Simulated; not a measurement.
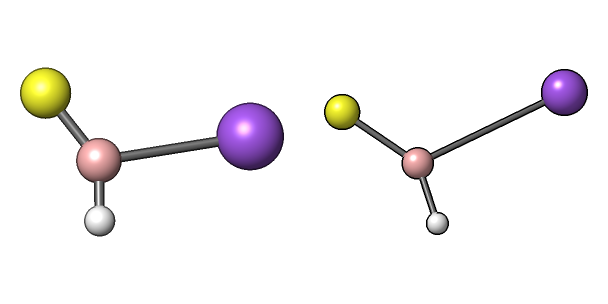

Both panels show the same species. Colours: sodium purple, boron pink, sulfur yellow, hydrogen white.

The species has charge −1 and is a spin singlet. The computed structure is the end point of a PBE0-D4/def2-TZVPD optimisation. No frequency run is at hand to confirm it as a minimum.

Description:

The species is BHNaS⁻. The point group is Cs. All atoms lie on one plane. Coordination: 1 B trigonal planar.

Cost: the PBE0-D4/def2-TZVPD run behind this (4 atoms in its input) took 17 s (wall time) on 2 threads of Arm Neoverse V2. The host was shared, and the program was a development build.
